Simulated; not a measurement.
## 1T-TiSTe bilayer (AA) in a perpendicular field

Aim: how the 1T-TiSTe bilayer (AA) screens a field along its normal, and what the field does to its bands. A positive field points along +c.

Method: plane-wave DFT, r2SCAN-D4, built-in PAW.

## Step 1: Set-up

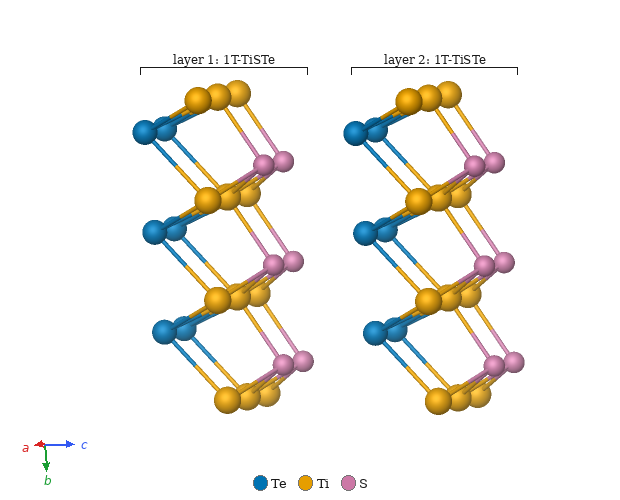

The starting structure, seen from the side, with the c axis across the page (tellurium blue, titanium orange, sulfur pink). 2×3×1 cells are drawn. Some periodic images of atoms are drawn too.

The cell holds 6 atoms: 2 Te, 2 Ti and 2 S. Cell: a = 3.580 Å, b = 3.580 Å, c = 50.793 Å, α = 90.0°, β = 90.0°, γ = 120.0°. Regions: layer 1: 1T-TiSTe, 3 atoms (1 Te, 1 Ti and 1 S); layer 2: 1T-TiSTe, 3 atoms (1 Te, 1 Ti and 1 S). Vacuum lies along c.

## Step 2: Relaxing the slab

The starting cell is a guess, so the in-plane lattice and the atoms are relaxed first, with the slab cut off from its images along the normal.

input.yaml

```yaml
crystal:
  lattice:
    - [3.58, 0.0, 0.0]
    - [-1.79, 3.1003709455, 0.0]
    - [0.0, 0.0, 50.793498658]
  atoms:
    - { symbol: Te, position: [0.6666666667, 0.3333333333, 0.4026105809] }
    - { symbol: Ti, position: [0.0, 0.0, 0.4409556927] }
    - { symbol: S, position: [0.3333333333, 0.6666666667, 0.4689920946] }
    - { symbol: Te, position: [0.6666666667, 0.3333333333, 0.5310079054] }
    - { symbol: Ti, position: [0.0, 0.0, 0.5693530171] }
    - { symbol: S, position: [0.3333333333, 0.6666666667, 0.5973894191] }
  periodic: [true, true, false]
kpoints:
  mp_grid: { grid: [12, 12, 1] }
hamiltonian:
  xc: r2scan
  dispersion: d4
scf:
  occupations: { method: fermi_dirac, width: 0.05 }
  convergence: { dr2_threshold: 1.0e-09 }
relax:
  f_tol: 0.004
  max_steps: 90
  cell: {}
output:
  write_potential: true
  write_density: true
  volumetric_format: npy
```

Started as:

```bash
$ dft run input.yaml --threads 4 --pin off --max-ram 12288MiB --backend cpu --events-out ev --progress --plain --runs-dir out
```

Numbers of over 12 decimals in the logs are rounded to 6 here.

Log:

```text
Warning: relax.cell: scf.convergence.dr2_threshold = 1e-9 eV is looser than the 1.51610371709e-10 eV advised for a relaxation that steers and ends on the stress (1e-10 eV for each atom of the cell: 6, times the square of relax.cell.stress_2d_tol = 0.05 N/m over 19.9 Å (the atoms' height at the walk's start and 5 Å past either face), 2.513e-2 GPa, over a crystal's default 0.05). What an SCF threshold leaves in a stress goes as its square root, and in the free energy as the threshold itself, and one threshold admits the most on a small cell: [figures from the program's tests cut] Set scf.convergence.dr2_threshold to 1.51610371709e-10 eV or tighter. [rest of the remark cut]
Engine: dft, x86_64-unknown-linux-gnu
Pseudopotentials: kind: paw
Pseudopotential: Te, paw, valence charge 16, recommended cutoff 500 eV (meta_gga), Te.paw
Pseudopotential: Ti, paw, valence charge 12, recommended cutoff 500 eV (meta_gga), Ti.paw
Pseudopotential: S, paw, valence charge 6, recommended cutoff 500 eV (meta_gga), S.paw
Functional definition: r2SCAN
  parameter k0 = 0.174
  parameter k1 = 0.065
  parameter a1 = 4.9479
  exchange = r2scan_x(k0 = k0, k1 = k1, a1 = a1)
  correlation = r2scan_c
Crystal: 6 atoms, lattice volume = 563.774 Å³
Basis set: ecut = 500 eV, 14489 PW (Γ), exchange–correlation on 108×108×1500 points (64 copies of the dense FFT grid, shifted against one another)
Bands: 41, of which v1, the nominal top of the filled ones, is band 34 counted from 1 (33 counted from 0)
Symmetry: 6 space group operations
Space group: P3m1 (ITA 156), of the structure as read, at distance tolerance 8.3e-5 Å
k-points: 19 of 144 (time reversal used)
Non-local potential: Te, projectors of the file, l = 0: 2, l = 1: 2, l = 2: 2, l = 3: 2
Non-local potential: Ti, projectors of the file, l = 0: 3, l = 1: 2, l = 2: 3, l = 3: 1
Non-local potential: S, projectors of the file, l = 0: 2, l = 1: 2, l = 2: 2
PAW form: soft (Blöchl's): semilocal exchange-correlation on the pseudo side does not see the compensation charge
PAW frozen core: Te, regenerated for the run's functional (the file was generated under x = pbe(κ = 0.804, μ = 0.219515), c = pbe(β = 0.066725))
PAW frozen core: Ti, regenerated for the run's functional (the file was generated under x = pbe(κ = 0.804, μ = 0.219515), c = pbe(β = 0.066725))
PAW frozen core: S, regenerated for the run's functional (the file was generated under x = pbe(κ = 0.804, μ = 0.219515), c = pbe(β = 0.066725))
PAW one-centre angular grid: Te, 590 points (default); XC on 160 Gauss nodes
PAW one-centre angular grid: Ti, 590 points (default); XC on 160 Gauss nodes
PAW one-centre angular grid: S, 302 points (default); XC on 160 Gauss nodes
Initial density: superposition of atomic densities (neutral atoms: chi_scale 0, normalization atom), corrected by the library's trained network
Initial wavefunctions: pseudopotential atomic-orbital guess
Functional: x = r2scan, c = r2scan; τ floored in thin density (d = 2e-4 eV/Å³)
SCF iter   1: F=—  HF=-20817.418963 eV  |F-HF|=—  |Δ(HF+E_count)|=         —  Δρ=1.09e-2  dr2=7.02e0  dr2_τ=5.93e-2  ethr=1.77e-3  ⟨swp⟩=13.3  Hψ=4645  notcnv=0
preconditioner: auto → LDOS  [metal: Δε(μ)=0.024 eV  Ē_g=6.744 eV  σ=0.050 eV  W_gap=0.12  n_scr=30 (ndim 8)  ℏωp=8.8 eV  f_vac=0.729  D(μ)=2.74/eV (n_scr^D=14)  β→1.0]
SCF iter   2: F=—  HF=-20817.545481 eV  |F-HF|=—  |Δ(HF+E_count)|=   1.27e-1  Δρ=1.61e-2  dr2=8.68e0  dr2_τ=1.26e-1  ethr=1.77e-3  ⟨swp⟩=4.2  Hψ=1726  notcnv=0
SCF iter   3: F=—  HF=-20817.254267 eV  |F-HF|=—  |Δ(HF+E_count)|=   2.91e-1  Δρ=3.18e-3  dr2=1.87e-1  dr2_τ=2.67e-3  ethr=1.77e-3  ⟨swp⟩=4.5  Hψ=1914  notcnv=0  defer=1
SCF iter   4: F=—  HF=-20817.247295 eV  |F-HF|=—  |Δ(HF+E_count)|=   6.97e-3  Δρ=1.60e-3  dr2=8.39e-2  dr2_τ=1.35e-3  ethr=2.75e-4  ⟨swp⟩=4.9  Hψ=1544  notcnv=0  defer=1
SCF iter   5: F=—  HF=-20817.241386 eV  |F-HF|=—  |Δ(HF+E_count)|=   5.91e-3  Δρ=6.53e-4  dr2=1.99e-2  dr2_τ=9.16e-5  ethr=1.23e-4  ⟨swp⟩=3.8  Hψ=1323  notcnv=0
SCF iter   6: F=—  HF=-20817.241064 eV  |F-HF|=—  |Δ(HF+E_count)|=   3.21e-4  Δρ=4.07e-4  dr2=7.51e-3  dr2_τ=2.96e-5  ethr=2.92e-5  ⟨swp⟩=2.0  Hψ=1020  notcnv=0
SCF iter   7: F=—  HF=-20817.240923 eV  |F-HF|=—  |Δ(HF+E_count)|=   1.42e-4  Δρ=6.13e-5  dr2=1.68e-4  dr2_τ=6.68e-7  ethr=1.10e-5  ⟨swp⟩=2.0  Hψ=1026  notcnv=0
SCF iter   8: F=—  HF=-20817.240923 eV  |F-HF|=—  |Δ(HF+E_count)|=   7.06e-7  Δρ=1.51e-5  dr2=6.47e-6  dr2_τ=1.42e-7  ethr=2.48e-7  ⟨swp⟩=2.5  Hψ=1314  notcnv=0
SCF iter   9: F=—  HF=-20817.240914 eV  |F-HF|=—  |Δ(HF+E_count)|=   9.76e-6  Δρ=7.13e-6  dr2=5.44e-7  dr2_τ=1.53e-8  ethr=9.51e-9  ⟨swp⟩=2.9  Hψ=1449  notcnv=0
SCF iter  10: F=—  HF=-20817.240885 eV  |F-HF|=—  |Δ(HF+E_count)|=   2.90e-5  Δρ=2.92e-6  dr2=2.43e-7  dr2_τ=1.33e-9  ethr=8.00e-10  ⟨swp⟩=2.7  Hψ=1276  notcnv=0
SCF iter  11: F=—  HF=-20817.240885 eV  |F-HF|=—  |Δ(HF+E_count)|=   2.03e-8  Δρ=5.71e-7  dr2=1.28e-9  dr2_τ=7.45e-11  ethr=3.58e-10  ⟨swp⟩=1.8  Hψ=975  notcnv=0
SCF iter  12: F=-20817.240885 eV  HF=-20817.240885 eV  |F-HF|=1.14e-9  |Δ(HF+E_count)|=   4.14e-9  Δρ=2.71e-7  dr2=8.06e-10  dr2_τ=3.45e-11  ethr=1.47e-12  ⟨swp⟩=12.7  Hψ=6200  notcnv=0
SCF 1 converged in 12 iterations: F = -20817.240885 eV  dr2 = 8.06e-10
  greatest PAW one-centre occupation: 1.000 electrons in one spin orbital (limit 2), on the Ti atom at site 1 (counted from 0), in its partial waves of l = 1
relax step   1: F+E_penalty+E_count = -20817.24088453 eV  Δ(F+E_penalty+E_count) = +0.000e0 eV  max|allowed force component| = 1.763e0 eV/Å  Δτ_max = 0.0000 Å  P = -5.104 N/m  Ω = 563.774 Å³  fix = [c, alpha, beta]  reactions: c +0.000 N/m  (12 SCF iters, accepted)
Crystal: 6 atoms, lattice volume = 566.432 Å³
Basis set: ecut = 500 eV, 14585 PW (Γ), exchange–correlation on 108×108×1500 points (64 copies of the dense FFT grid, shifted against one another)
Initial density: handed on by an earlier stage of this run
Initial wavefunctions: those handed on with the density
iter 1 solved again at ethr=1.53e-3 eV; its pass at ethr=3.10e-3 eV (dr2=1.04e0 eV) is discarded
SCF iter   1: F=—  HF=-20816.980731 eV  |F-HF|=—  |Δ(HF+E_count)|=         —  Δρ=8.28e-3  dr2=1.04e0  dr2_τ=8.65e-1  ethr=1.53e-3  ⟨swp⟩=1.6  Hψ=4999  notcnv=0
preconditioner: auto → LDOS  [insulator: Δε(μ)=0.178 eV  Ē_g=6.653 eV  σ=0.050 eV  W_gap=0.64  n_scr=30 (ndim 8)  ℏωp=8.8 eV  f_vac=0.737  D(μ)=1.13/eV (n_scr^D=8)  ε∞_Penn≈2.8  β→1.0]
SCF iter   2: F=—  HF=-20818.406756 eV  |F-HF|=—  |Δ(HF+E_count)|=    1.43e0  Δρ=1.87e-2  dr2=5.89e0  dr2_τ=1.37e-1  ethr=1.53e-3  ⟨swp⟩=5.4  Hψ=1879  notcnv=0  defer=2  recentre
[...]
SCF iter  11: F=—  HF=-20817.665315 eV  |F-HF|=—  |Δ(HF+E_count)|=   3.28e-9  Δρ=3.32e-7  dr2=1.40e-9  dr2_τ=2.29e-11  ethr=3.17e-11  ⟨swp⟩=2.4  Hψ=1281  notcnv=0
SCF iter  12: F=-20817.665315 eV  HF=-20817.665315 eV  |F-HF|=7.35e-10  |Δ(HF+E_count)|=   1.14e-9  Δρ=8.16e-8  dr2=6.65e-11  dr2_τ=2.67e-12  ethr=1.47e-12  ⟨swp⟩=11.6  Hψ=5724  notcnv=0
SCF 3 converged in 12 iterations: F = -20817.665315 eV  dr2 = 6.65e-11
relax step   3: F+E_penalty+E_count = -20817.66531548 eV  Δ(F+E_penalty+E_count) = -7.371e-2 eV  max|allowed force component| = 1.297e-1 eV/Å  Δτ_max = 0.1723 Å  P = +0.374 N/m  Ω = 564.793 Å³  energy of the carried Pulay correction = -5.793e-5 eV  fix = [c, alpha, beta]  reactions: c +0.000 N/m  (12 SCF iters, accepted)
[...]
relax step   4: F+E_penalty+E_count = -20817.66765827 eV  Δ(F+E_penalty+E_count) = -2.343e-3 eV  max|allowed force component| = 6.654e-2 eV/Å  Δτ_max = 0.0885 Å  P = +0.015 N/m  Ω = 566.867 Å³  energy of the carried Pulay correction = -1.756e-4 eV  fix = [c, alpha, beta]  reactions: c +0.000 N/m  (11 SCF iters, accepted)
[...]
relax step   5: F+E_penalty+E_count = -20817.66923944 eV  Δ(F+E_penalty+E_count) = -1.581e-3 eV  max|allowed force component| = 1.451e-2 eV/Å  Δτ_max = 0.0398 Å  P = +0.097 N/m  Ω = 567.702 Å³  energy of the carried Pulay correction = -2.228e-4 eV  fix = [c, alpha, beta]  reactions: c +0.000 N/m  (11 SCF iters, accepted)
[...]
relax step   6: F+E_penalty+E_count = -20817.66930682 eV  Δ(F+E_penalty+E_count) = -6.738e-5 eV  max|allowed force component| = 1.684e-3 eV/Å  Δτ_max = 0.0073 Å  P = +0.017 N/m  Ω = 568.325 Å³  energy of the carried Pulay correction = -2.579e-4 eV  fix = [c, alpha, beta]  reactions: c +0.000 N/m  (9 SCF iters, accepted)
Initial wavefunctions: pseudopotential atomic-orbital guess (no wavefunctions were taken with the density)
iter 1 solved again at ethr=1.19e-6 eV; its pass at ethr=3.10e-3 eV (dr2=8.11e-4 eV) is discarded
SCF iter   1: F=—  HF=-20817.669375 eV  |F-HF|=—  |Δ(HF+E_count)|=         —  Δρ=1.55e-5  dr2=6.29e-8  dr2_τ=2.28e-7  ethr=1.19e-6  ⟨swp⟩=5.1  Hψ=7355  notcnv=0
eigensolver tolerance schedule: the retry pair's looser diagonalisation over-reported the residual by 12909.57 of it (diagonalisation noise at an unbounded share of the residual, at the tolerance the schedule requests for it); recorded, not acted on — ethr = c·dr2/N_el stays at c = 1.0e-1
preconditioner: auto → LDOS  [metal: Δε(μ)=0.101 eV  Ē_g=6.801 eV  σ=0.050 eV  W_gap=0.44  n_scr=30 (ndim 8)  ℏωp=8.8 eV  f_vac=0.737  D(μ)=1.54/eV (n_scr^D=10)  β→1.0]
SCF iter   2: F=—  HF=-20817.669567 eV  |F-HF|=—  |Δ(HF+E_count)|=   1.92e-4  Δρ=2.18e-6  dr2=8.18e-8  dr2_τ=1.79e-9  ethr=9.24e-11  ⟨swp⟩=6.4  Hψ=3136  notcnv=0
SCF iter   3: F=—  HF=-20817.669567 eV  |F-HF|=—  |Δ(HF+E_count)|=   5.61e-8  Δρ=2.01e-6  dr2=1.17e-7  dr2_τ=1.53e-9  ethr=9.24e-11  ⟨swp⟩=2.8  Hψ=1422  notcnv=0
SCF iter   4: F=—  HF=-20817.669567 eV  |F-HF|=—  |Δ(HF+E_count)|=   1.21e-8  Δρ=4.94e-7  dr2=4.87e-9  dr2_τ=1.34e-10  ethr=9.24e-11  ⟨swp⟩=2.9  Hψ=1075  notcnv=0
SCF iter   5: F=—  HF=-20817.669567 eV  |F-HF|=—  |Δ(HF+E_count)|=   9.47e-9  Δρ=3.03e-7  dr2=2.66e-9  dr2_τ=5.03e-11  ethr=7.15e-12  ⟨swp⟩=3.1  Hψ=1428  notcnv=0
SCF iter   6: F=-20817.669567 eV  HF=-20817.669567 eV  |F-HF|=4.95e-9  |Δ(HF+E_count)|=   2.19e-8  Δρ=1.45e-7  dr2=5.84e-10  dr2_τ=6.20e-12  ethr=1.47e-12  ⟨swp⟩=13.9  Hψ=6505  notcnv=0
SCF 7 converged in 6 iterations: F = -20817.669567 eV  dr2 = 5.84e-10
relax step   7: F+E_penalty+E_count = -20817.66956704 eV  Δ(F+E_penalty+E_count) = -2.602e-4 eV  max|allowed force component| = 1.679e-3 eV/Å  Δτ_max = 0.0000 Å  P = +0.017 N/m  Ω = 568.325 Å³  fix = [c, alpha, beta]  reactions: c +0.000 N/m  stress off target by 1.71e-2 N/m on what of the cell is left free  SCF on the basis re-selected at this cell (its energy is not comparable with the rows above)  (6 SCF iters)
basis re-selected at this cell: Δ(F+E_penalty+E_count) = -2.602e-4 eV, ΔP = +0.000 N/m vs the last step (what re-selecting the basis moved, of the pressure what is left beyond the Pulay correction that the steps carried, after the strain that the cell walked since its last selection, with what the two solves' SCF thresholds leave and, on support functions, any second-order correction that the steps lacked; it is no m [...]
WARN: The output density's exchange-correlation potential varies sharply where the density is thin. Do not read a vacuum level from v_tot or v_xc, or from such a field of the output density. On a cell that repeats whose density bears no net charge and no dipole along the vacuum's axis use v_es (v_loc + v_h of the components); under efield.dipole_correction with no amplitude use v_es + v_field, which holds any externa [...]
SCF converged after 6 iterations
Free energy (F): -20817.669567 eV
Harris-Foulkes:  -20817.669567 eV  (|F-HF|=4.95e-9)
Internal energy: -20817.655948 eV  (E = F + TS)
E sigma→0 (E₀):  -20817.662757 eV
Entropy (-TS):   -0.013619 eV (-2.270 meV/atom)
Fermi energy:    -4.967132 eV
--- Per-component energies (eV) ---
  E_band       = -1935.366728
  E_kinetic    = 1119.102811
  E_local      = -331613.648509  (includes V_loc(G=0)·N_el)
  E_nonlocal   = -550.927106
  E_hartree    = 165450.441165
  E_xc         = -601.457950
  E_vxc        = -680.305905  (∫ρ·V_xc dr)
  E_paw        = -12704.323621  (= ΣΔE_a)
  E_vpaw       = -1151.437528  (= ΣTr[D̂ρ^β])
  E_aug_tail   = 0.000111  (compensation charges beyond the density's cutoff)
  E_vtau       = 40.969005  (kinetic-family band-sum trace: ∫τ·v_τ [+ j·A + Jᵃ·Aᵃ] dr)
  E_ewald      = 158083.913152
  E_disp       = -0.599264  (pairwise vdW)
  E_core_change = -0.156737  (= ΣΔE_core)
  E_smearing   = -0.013619  (= −TS)
  E_closure    = 0.000000  (closes the sum)
  Σ components = -20817.669567   (vs F -20817.669567, Δ=0.00e0)
--- Forces (eV/Å), atoms counted from 1 ---
  atom   1  Te     0.00000000     0.00000000    -0.00000736
  atom   2  Ti     0.00000000    -0.00000000     0.00168075
  atom   3  S     -0.00000000    -0.00000000     0.00058110
  atom   4  Te     0.00000000     0.00000000    -0.00130402
  atom   5  Ti     0.00000000    -0.00000000    -0.00058600
  atom   6  S      0.00000000    -0.00000000    -0.00035540
  max |Σ_I F_I| component: 9.07e-6 eV/Å
--- 2D stress c σ (N/m, compression-positive) ---
        0.017079       0.000000       0.000000
        0.000000       0.017079      -0.000000
        0.000000      -0.000000       0.000000
  P = ½ c Tr σ = 0.0171 N/m
--- Band table (eV; the first three rows and the last of 19) ---
  k-point 0: bands = [... 30 lower, -4.8052, -4.8052, -4.7858, -4.7858, -4.2447, -4.2447, -4.1640, -4.1640, ... 3 higher]
  k-point 1: bands = [... 30 lower, -5.3154, -5.2594, -5.0866, -5.0462, -4.4302, -4.3937, -4.0030, -3.9418, ... 3 higher]
  k-point 2: bands = [... 30 lower, -6.3769, -6.2348, -5.4880, -5.4351, -4.5596, -4.5293, -3.7465, -3.6888, ... 3 higher]
  k-point 18: bands = [... 30 lower, -8.0079, -7.6585, -7.5432, -7.4644, -4.1057, -4.0569, -4.0502, -4.0124, ... 3 higher]
  the weakly bound empty levels are not read free of the cell's end (no_gap_told)
--- Relaxed structure (6 steps of the walk, 6 accepted, 1 SCFs on fresh bases) ---
  F+E_penalty+E_count = -20817.66956704 eV   max|allowed force component| = 1.679e-3 eV/Å   (the final SCF, on the basis selected at the relaxed cell)
  cell:  # Å, volume = 568.3246 Å³
    - [3.594420, 1.067302208694124e-18, 0]
    - [-1.797210, 3.112859, 0]
    - [0, 0, 50.793498658]
  atoms:
    - { symbol: Te, position: [0.666667, 0.333333, 0.406364] }
    - { symbol: Ti, position: [0, 0, 0.443114] }
    - { symbol: S, position: [0.333333, 0.666667, 0.466985] }
    - { symbol: Te, position: [0.666667, 0.333333, 0.532164] }
    - { symbol: Ti, position: [0, 0, 0.568989] }
    - { symbol: S, position: [0.333333, 0.666667, 0.592693] }
```

Wall time 2.5 min (4 threads of Intel Xeon Platinum 8375C at 2.90GHz (Ice Lake), shared host); peak memory 2.1 GiB.

Relaxation path:

```tsv
step	energy less that of the first step (eV)	largest force component (eV/Å)	volume (Å³)
1	0.0000	1.7635	563.77
2	-0.3507	0.8711	566.43
3	-0.4244	0.1297	564.79
4	-0.4268	0.0665	566.87
5	-0.4284	0.0145	567.70
6	-0.4284	0.0017	568.32
7*	-0.4287	0.0017	568.32
```

Relaxation steps marked * repeat the geometry before them on a plane-wave basis chosen anew for their cell, so energy and pressure can jump there.

The run keeps the 6 symmetry operations that it works with, so distortions that break them were not tested.

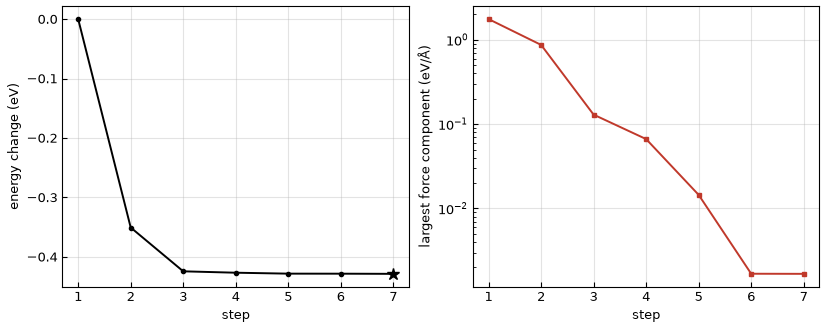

Energy and largest force along the relaxation. Stars mark steps on a basis chosen anew.

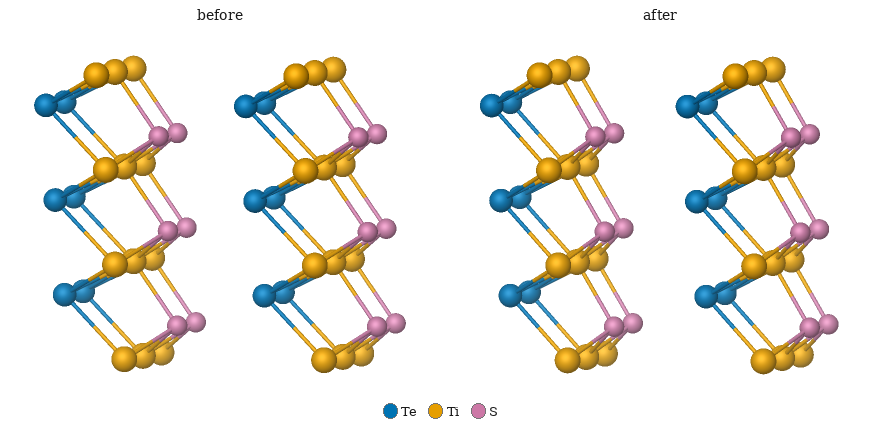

Before and after, at one scale.

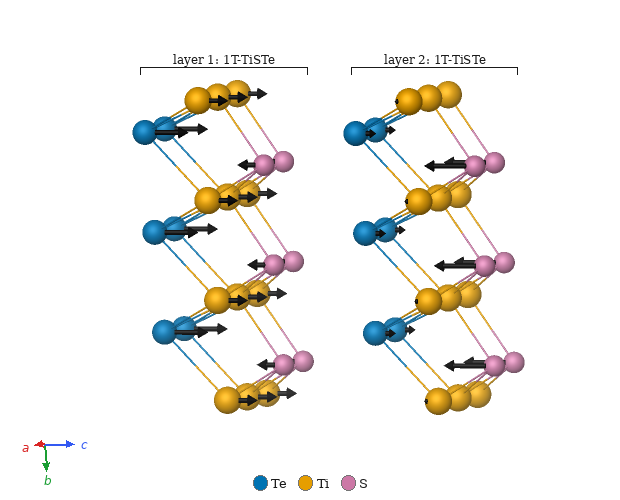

Displacements in the relaxation, exaggerated, measured against the changing cell; the longest in the cell stands for 0.24 Å. 2×3×1 cells are drawn. Some periodic images of atoms are drawn too.

```tsv
cell as run	before	after	change
a (Å)	3.580	3.594	+0.4 %
b (Å)	3.580	3.594	+0.4 %
```

The atoms that moved most (Å, along periodic axes as changes of fractional coordinates times the final cell, across vacuum about the mean position):

```tsv
atom	dx	dy	dz	length
S6	0.000	0.000	-0.239	0.239
Te1	0.000	0.000	0.191	0.191
Ti2	0.000	0.000	0.110	0.110
S3	0.000	0.000	-0.102	0.102
Te4	0.000	0.000	0.059	0.059
Ti5	0.000	0.000	-0.019	0.019
```

Final coordinates:

```xyz
6
Lattice="3.5944 0.0000 0.0000 -1.7972 3.1129 0.0000 0.0000 0.0000 50.7935" Properties=species:S:1:pos:R:3
Te    1.7972    1.0376   20.6407
Ti    0.0000    0.0000   22.5073
S     0.0000    2.0752   23.7198
Te    1.7972    1.0376   27.0305
Ti    0.0000    0.0000   28.9009
S     0.0000    2.0752   30.1050
```

This step gave:

- energy at zero smearing: -20817.6628 eV

The lattice constant a goes from 3.580 to 3.594 Å.

(Continued in part 2 of 4.)

[Logs are printed without paths, hosts, clocks, repeated set-up lines and the standing remarks that a program may print on its own settings, such as how far it seeks lower states.]

[Hosts, paths, dates, database ids (printed as entryN), source tags and the programs' standing remarks are cut or masked in the printed files.]

[Maps of the electrostatic potential energy from the program leave out the sawtooth potential of an applied field or a dipole correction, so their vacuum need not be flat; planar profiles and work functions include it.]
